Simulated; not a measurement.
**Run report: W2O3, single-point calculation**

- system: W2O3 (R-3m, 5 atoms in the cell)
- method: DFT PBE, scalar-relativistic, plane waves, PAW, spin-polarised

The structure was made by swapping elements on the sites of another compound; it need not be a known phase. It belongs to a series of runs on one base structure; here: tetradymite type (R-3m, No. 166). Figures and captions count atoms from 1; the log counts them from 0 in places.

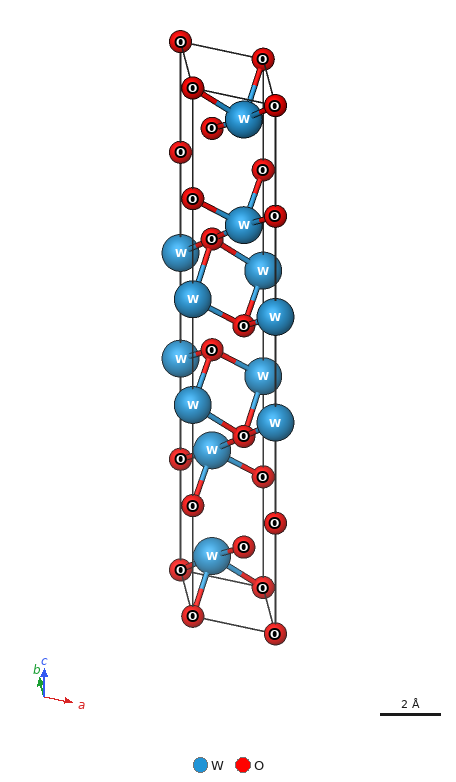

**Figure 1.** The input geometry (ball-and-stick view of the cell 3 times as large as that of the calculation, set on its symmetry axes, seen at an oblique angle). Near neighbours in the crystal (not all of them lie inside the picture): W has 6 O at 2.12 to 2.24 Å; O has 6 W at 2.24 Å; O has 3 W at 2.12 Å.

## Input
```yaml
crystal:
  lattice:
    - [1.5114468545, 0.8726342483, 7.0063228604]
    - [-1.5114468545, 0.8726342483, 7.0063228604]
    - [0.0, -1.7452684966, 7.0063228604]
  atoms:
    - { symbol: W, position: [0.4, 0.4, 0.4] }
    - { symbol: W, position: [0.6, 0.6, 0.6] }
    - { symbol: O, position: [0.0, 0.0, 0.0] }
    - { symbol: O, position: [0.2095, 0.2095, 0.2095] }
    - { symbol: O, position: [0.7905, 0.7905, 0.7905] }
basis:
  ecutwfc: 420
kpoints:
  mp_grid: { grid: [6, 6, 6] }
hamiltonian:
  xc: pbe
scf:
  occupations: { method: gaussian, width: 0.1 }
  lower_state_search: "off"
output:
  forces: true
  stress: true
  eigenvalues: true
  populations: true
magnetization:
  spin_polarized: true
```

Hardware: 1 thread of AMD EPYC (Zen 3), 64 GiB of memory available, shared host.

Command:
```bash
dft run input.yaml --threads 1 --pin off --max-ram 2560MiB --backend cpu --events-out ev --progress --plain --runs-dir out
```

## The program's output
```
basis.fft_grid_basis auto: the FFT boxes are laid along the combinations [[1, 0, -1], [0, 1, -1], [0, 0, 1]] of the cell's own vectors, 3.023, 3.023 and 7.220 Å long. The dense box has 24×24×50 points. Along the cell's own vectors, as sized, it would have 50×50×50, 4.34 times as many. Of the 12 symmetry operations that the crystal satisfies within crystal.symmetry.tolerance (time reversal apart; of a slab, those that keep its plane) the dense box along the cell's own vectors carries 12, and the one as laid loses 8 of those. basis.fft_grid_basis: typed keeps the cell's own vectors: state it where this run's energies or levels are differenced outside the engine with another run's, or held beside a run that keeps those vectors.
band count auto-derived: 32 (N_el = 46.0; filled up to band 23; 28 by the electrons, moments and atoms)
Engine: dft, x86_64-unknown-linux-gnu
Pseudopotentials: kind: paw
Pseudopotential: W, paw, valence charge 14, recommended cutoff 420 eV (normal), W.paw
Pseudopotential: O, paw, valence charge 6, recommended cutoff 420 eV (normal), O.paw
Functional definition: PBE
  parameter kappa = 0.804
  parameter beta = 0.06672455060314922
  exchange = pbe_x(kappa = kappa, mu = beta*pi^2/3)
  correlation = pbe_c(beta = beta)
Crystal: 5 atoms, lattice volume = 55.446 Å³
Basis set: ecut = 420 eV, 1061 PW (Γ), FFT grids on a1−a3, a2−a3, a3, exchange–correlation on 48×48×100 points (8 copies of the dense FFT grid, shifted against one another)
Bands: 32, of which v1, the nominal top of the filled ones, is band 23 counted from 1 (22 counted from 0)
Symmetry: 12 space group operations
Space group: R-3m (ITA 166), of the structure as read, at distance tolerance 3.8e-5 Å
k-points: 32 of 216
Non-local potential: W, projectors of the file, l = 0: 3, l = 1: 2, l = 2: 2, l = 3: 1
Non-local potential: O, projectors of the file, l = 0: 2, l = 1: 2, l = 2: 1
PAW form: soft (Blöchl's): semilocal exchange-correlation on the pseudo side does not see the compensation charge
PAW one-centre angular grid: W, 590 points (default); XC on 64 Gauss nodes
PAW one-centre angular grid: O, 110 points (default); XC on 64 Gauss nodes
Initial density: superposition of atomic densities (chi_scale 0.1, normalization cell, long waves kept (reshape's long-wave potential 0.53 eV rms))
Initial wavefunctions: pseudopotential atomic-orbital guess
Functional: x = pbe(κ = 0.804, μ = 0.2195149727645171), c = pbe(β = 0.06672455060314922)
SCF iter   1: F=—  HF=-22468.567589 eV  |F-HF|=—  |Δ(HF+E_count)|=         —  Δρ=2.88e-2 (↑2.88e-2 ↓2.88e-2)  dr2=2.42e0  dr2_m=0.00e0  M=0.000 μB ∫|m|=0.000 μB  β_m=0.30  ethr=3.10e-3  ⟨swp⟩=6.1  Hψ=4677  notcnv=0
preconditioner: auto → Kerker (q_TF=auto, 2.645 Å⁻¹)  [metal: Δε(μ)=0.024 eV  Ē_g=11.191 eV  σ=0.100 eV  W_gap=0.14  n_scr=16 (ndim 8)  ℏωp=27.3 eV  f_vac=0.000  D(μ)=3.79/eV (n_scr^D=42)]
spin=Collinear: Kerker preconditioning applied to the charge; magnetization (m = ρ↑ − ρ↓) channel mixes plain (no charge-response kernel on spin).
SCF iter   2: F=—  HF=-22468.443754 eV  |F-HF|=—  |Δ(HF+E_count)|=   1.24e-1  Δρ=2.00e-2 (↑2.00e-2 ↓2.00e-2)  dr2=1.19e0  dr2_m=0.00e0  M=0.000 μB ∫|m|=0.000 μB  β_m=0.57  ethr=3.10e-3  ⟨swp⟩=2.0  Hψ=1359  notcnv=0  defer=44
SCF iter   3: F=—  HF=-22465.550833 eV  |F-HF|=—  |Δ(HF+E_count)|=    2.89e0  Δρ=6.40e-2 (↑6.40e-2 ↓5.75e-2)  dr2=1.03e0  dr2_m=1.81e0  M=4.232 μB ∫|m|=4.232 μB  ethr=2.59e-3  ⟨swp⟩=2.0  Hψ=1163  notcnv=0  defer=47
Mixer restart at iter 3: flushing history
SCF iter   4: F=—  HF=-22467.745482 eV  |F-HF|=—  |Δ(HF+E_count)|=         —  Δρ=3.38e-2 (↑3.07e-2 ↓3.38e-2)  dr2=4.32e-1  dr2_m=4.97e-1  M=1.930 μB ∫|m|=1.973 μB  β_m=0.57  ethr=2.24e-3  ⟨swp⟩=4.5  Hψ=4869  notcnv=0  defer=111
SCF iter   5: F=—  HF=-22468.026190 eV  |F-HF|=—  |Δ(HF+E_count)|=   2.81e-1  Δρ=2.35e-2 (↑2.11e-2 ↓2.35e-2)  dr2=1.34e-1  dr2_m=2.41e-1  M=1.374 μB ∫|m|=1.426 μB  β_m=0.79  ethr=9.39e-4  ⟨swp⟩=2.0  Hψ=2921  notcnv=0  defer=116
SCF iter   6: F=—  HF=-22468.296703 eV  |F-HF|=—  |Δ(HF+E_count)|=   2.71e-1  Δρ=1.43e-2 (↑1.18e-2 ↓1.43e-2)  dr2=5.17e-1  dr2_m=1.27e-2  M=0.564 μB ∫|m|=0.605 μB  β_m=0.66  ethr=2.91e-4  ⟨swp⟩=2.5  Hψ=3887  notcnv=0  defer=116
SCF iter   7: F=—  HF=-22468.258524 eV  |F-HF|=—  |Δ(HF+E_count)|=   3.82e-2  Δρ=3.95e-3 (↑3.95e-3 ↓3.71e-3)  dr2=2.05e-2  dr2_m=5.99e-3  M=0.239 μB ∫|m|=0.276 μB  β_m=0.83  ethr=2.91e-4  ⟨swp⟩=2.0  Hψ=3583  notcnv=0  defer=110
SCF iter   8: F=—  HF=-22468.264773 eV  |F-HF|=—  |Δ(HF+E_count)|=   6.25e-3  Δρ=2.26e-3 (↑1.53e-3 ↓2.26e-3)  dr2=1.25e-2  dr2_m=9.82e-4  M=0.162 μB ∫|m|=0.177 μB  β_m=0.87  ethr=4.45e-5  ⟨swp⟩=2.1  Hψ=3164  notcnv=0  defer=110
SCF iter   9: F=—  HF=-22468.266160 eV  |F-HF|=—  |Δ(HF+E_count)|=   1.39e-3  Δρ=1.29e-3 (↑9.04e-4 ↓1.29e-3)  dr2=2.26e-3  dr2_m=9.41e-5  M=0.052 μB ∫|m|=0.056 μB  β_m=0.75  ethr=2.71e-5  ⟨swp⟩=2.0  Hψ=2713  notcnv=0  defer=110
Mixer restart at iter 9: flushing history
SCF iter  10: F=—  HF=-22468.266004 eV  |F-HF|=—  |Δ(HF+E_count)|=         —  Δρ=2.31e-4 (↑2.31e-4 ↓2.31e-4)  dr2=2.34e-4  dr2_m=0.00e0  M=0.000 μB ∫|m|=0.000 μB  β_m=0.75  ethr=4.91e-6  ⟨swp⟩=5.3  Hψ=2634  notcnv=0  defer=29
SCF iter  11: F=—  HF=-22468.265979 eV  |F-HF|=—  |Δ(HF+E_count)|=   2.55e-5  Δρ=1.55e-4 (↑1.55e-4 ↓1.55e-4)  dr2=4.71e-5  dr2_m=0.00e0  M=0.000 μB ∫|m|=0.000 μB  β_m=0.70  ethr=5.08e-7  ⟨swp⟩=1.2  Hψ=1353  notcnv=0  defer=29
SCF iter  12: F=—  HF=-22468.265963 eV  |F-HF|=—  |Δ(HF+E_count)|=   1.58e-5  Δρ=6.62e-5 (↑6.62e-5 ↓6.62e-5)  dr2=4.56e-5  dr2_m=0.00e0  M=0.000 μB ∫|m|=0.000 μB  β_m=0.70  ethr=1.02e-7  ⟨swp⟩=2.0  Hψ=1426  notcnv=0  defer=29
SCF iter  13: F=—  HF=-22468.265959 eV  |F-HF|=—  |Δ(HF+E_count)|=   3.52e-6  Δρ=3.00e-5 (↑3.00e-5 ↓3.00e-5)  dr2=5.90e-6  dr2_m=0.00e0  M=0.000 μB ∫|m|=0.000 μB  β_m=0.77  ethr=9.91e-8  ⟨swp⟩=1.3  Hψ=982  notcnv=0  defer=29
SCF iter  14: F=—  HF=-22468.265959 eV  |F-HF|=—  |Δ(HF+E_count)|=   4.02e-7  Δρ=2.70e-5 (↑2.70e-5 ↓2.70e-5)  dr2=2.70e-6  dr2_m=0.00e0  M=0.000 μB ∫|m|=0.000 μB  β_m=0.66  ethr=1.28e-8  ⟨swp⟩=2.0  Hψ=1426  notcnv=0  defer=29
SCF iter  15: F=-22468.265959 eV  HF=-22468.265959 eV  |F-HF|=2.34e-8  |Δ(HF+E_count)|=   3.27e-7  Δρ=5.85e-6 (↑5.85e-6 ↓5.85e-6)  dr2=7.18e-8  dr2_m=0.00e0  M=0.000 μB ∫|m|=0.000 μB  ethr=2.17e-10  ⟨swp⟩=8.9  Hψ=4555  notcnv=0
SCF 1 converged in 15 iterations: F = -22468.265959 eV  dr2 = 7.18e-8
  greatest PAW one-centre occupation: 1.000 electrons in one spin orbital (limit 2), on the W atom at site 1 (counted from 0), in its partial waves of l = 0
```

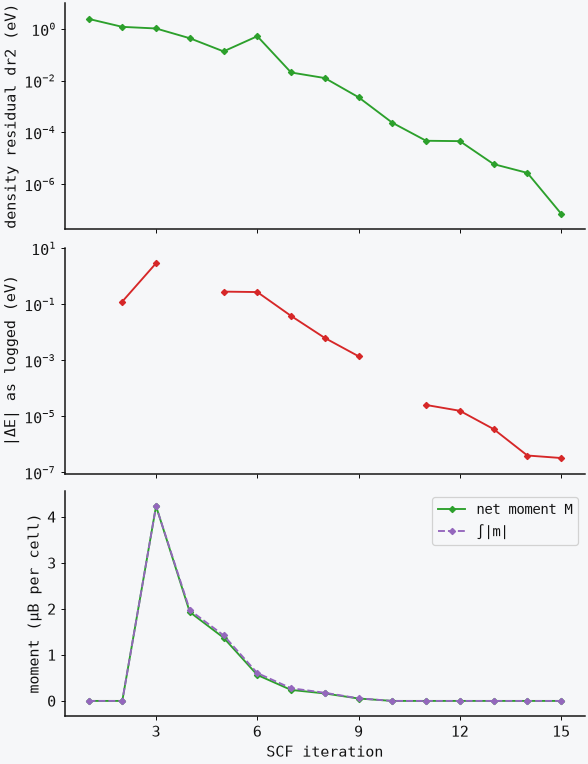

**Figure 2.** Convergence of the self-consistent field: density residual dr2, size of the energy change and magnetic moment against the SCF iteration. The residual comes down, with one marked jump up, by a factor of about 4, at step 6. The net moment starts and ends at 0.0 μB per cell, with excursions between 0.0 and 4.2 on the way, and ∫|m| falls to zero.

```
SCF converged after 15 iterations
Magnetization: 0.0000 μB (23.0000 up, 23.0000 down)
Absolute magnetization: 0.0000 μB (∫|ρ↑−ρ↓|)
Spin contamination: 0.0000 ħ² per cell (⟨S²⟩ above its minimum at these occupations)
Per-site moments (μB) at R_I (Å): [(0.0, 0.8740491618525731), (0.0, 0.8740491618525731), (0.0, 0.9232543011226354), (0.0, 0.8740491618525731), (0.0, 0.8740491618525731)]
Free energy (F): -22468.265959 eV
Harris-Foulkes:  -22468.265959 eV  (|F-HF|=2.34e-8)
Internal energy: -22468.245750 eV  (E = F + TS)
E sigma→0 (E₀):  -22468.255854 eV
Entropy (-TS):   -0.020209 eV (-4.042 meV/atom)
Fermi energy:    16.757302 eV
--- Per-component energies (eV) ---
  E_band       = -247.398216
  E_kinetic    = 1421.255294
  E_local      = -2412.719254  (includes V_loc(G=0)·N_el)
  E_nonlocal   = 146.883155
  E_hartree    = 854.223359
  E_xc         = -751.204909
  E_vxc        = -754.961929  (∫ρ·V_xc dr)
  E_paw        = -17598.295500  (= ΣΔE_a)
  E_vpaw       = -356.303501  (= ΣTr[D̂ρ^β])
  E_aug_tail   = 0.006992  (compensation charges beyond the density's cutoff)
  E_ewald      = -4128.394887
  E_smearing   = -0.020209  (= −TS)
  E_closure    = 0.000000  (closes the sum)
  Σ components = -22468.265959   (vs F -22468.265959, Δ=0.00e0)
--- Forces (eV/Å), atoms counted from 1 ---
  atom   1  W      0.00000000    -0.00000000     1.54306639
  atom   2  W      0.00000000     0.00000000    -1.54306639
  atom   3  O      0.00000000     0.00000000     0.00000000
  atom   4  O      0.00000000     0.00000000     1.91855235
  atom   5  O      0.00000000    -0.00000000    -1.91855235
  max |Σ_I F_I| component: 4.44e-16 eV/Å
--- Stress (GPa, compression-positive) ---
      -21.337722       0.000000       0.000000
        0.000000     -21.337722       0.000000
        0.000000       0.000000       6.943927
  P = ⅓ Tr σ = -11.9105 GPa (-119.105 kbar)
--- Band table (eV; the first three rows and the last of 64) ---
  k-point 0 ↑: bands = ["-58.5405", "-58.5326", "-22.9763", "-22.7749", "-22.5274", "-22.5274", "-22.5161", "-22.5161", "-5.4607", "-3.1510", "-2.4826", "7.3560", "9.2975", "9.2975", "9.4790", "11.3374", "11.3374", "12.5999", "12.5999", "12.8194", "15.4170", "15.7566", "15.7566", "16.6708", "16.6708", "16.7874", "17.1810", "18.5817", "18.5817", "20.8503", "20.8503", "21.7531"]
  k-point 1 ↑: bands = ["-58.5314", "-58.5245", "-22.9362", "-22.7683", "-22.6698", "-22.6586", "-22.5638", "-22.5448", "-5.2517", "-3.1186", "-2.3841", "7.4758", "8.6468", "9.3249", "10.1886", "11.1443", "11.5799", "11.6182", "12.1311", "12.3870", "15.0262", "16.0002", "16.2911", "16.6056", "17.0003", "17.0783", "18.0926", "19.1213", "19.3660", "20.3060", "20.8411", "22.4747"]
  k-point 2 ↑: bands = ["-58.5130", "-58.5084", "-22.9844", "-22.9449", "-22.8350", "-22.7231", "-22.6331", "-22.6044", "-4.9648", "-2.8596", "-2.2812", "7.5334", "7.8858", "9.2067", "9.7565", "10.8191", "11.5389", "11.7043", "12.0732", "12.2171", "14.4309", "15.8376", "16.9703", "17.5229", "17.9472", "18.2790", "18.8621", "19.6625", "20.4218", "21.1306", "21.8275", "23.0786"]
  k-point 31 ↓: bands = ["-58.5405", "-58.5326", "-22.9717", "-22.7798", "-22.5276", "-22.5276", "-22.5160", "-22.5160", "-5.4155", "-3.3888", "-2.2690", "7.0058", "9.2700", "9.2700", "11.0420", "11.1246", "11.5928", "11.5928", "12.3041", "12.3041", "15.6454", "15.6985", "15.6985", "16.7462", "16.7462", "16.8121", "17.9967", "18.9240", "18.9240", "20.5294", "20.5294", "20.6044"]
--- Löwdin populations: 5 sites ---
  site symbol       q [e]    m [muB]
     0      W     13.0031     0.0000
     1      W     13.0031     0.0000
     2      O      6.6926     0.0000
     3      O      6.5366     0.0000
     4      O      6.5366     0.0000
  spilling = 0.004954 (of n_electrons = 46.000000)
```

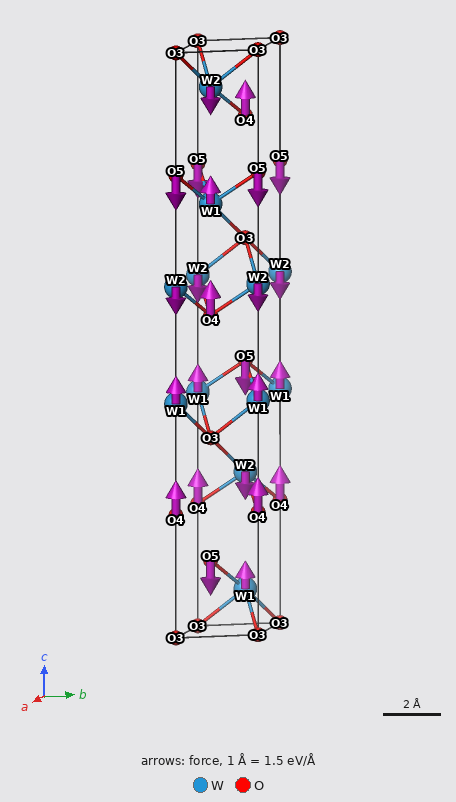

**Figure 3.** Forces on the atoms as pink arrows (ball-and-stick view of the cell 3 times as large as that of the calculation, set on its symmetry axes, seen slightly off an axis; atoms are numbered from 1 in the order of the input). The largest act on O4, O5 (1.92 eV/Å); W1, W2 (1.54 eV/Å). The geometry is not a stationary point of this energy.

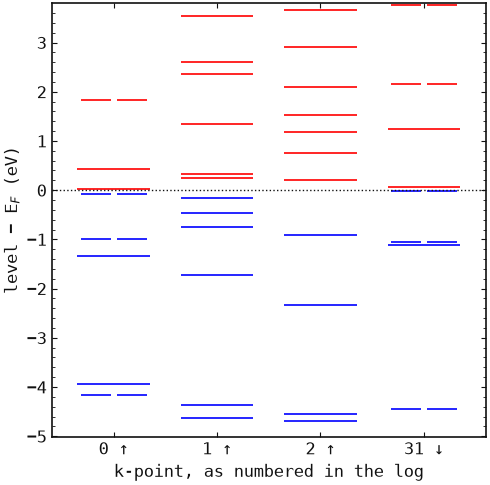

**Figure 4.** Kohn–Sham levels near the Fermi level (dotted) at the few k-points that the log prints; levels within 0.02 eV of each other stand side by side. The system is metallic on the full mesh.

## Key numbers

| quantity | value |
| --- | --- |
| outcome | converged |
| space group (tolerance 0.01 Å) | R-3m (166) |
| electrons treated | 46 |
| free energy | −22468.2660 eV |
| Fermi energy | 16.757 eV |
| gap on the k-point mesh | none (metallic) |
| net moment of the cell | 0.00 μB |
| integrated absolute moment | 0.00 μB |
| pressure | −11.91 GPa |
| largest force (length of the vector) | 1.919 eV/Å |
| wall time | 9.3 s |
| peak memory | 0.44 GiB |

The program warns: spin is on but no starting moments are given. Spin–orbit coupling is left out, which matters for W.
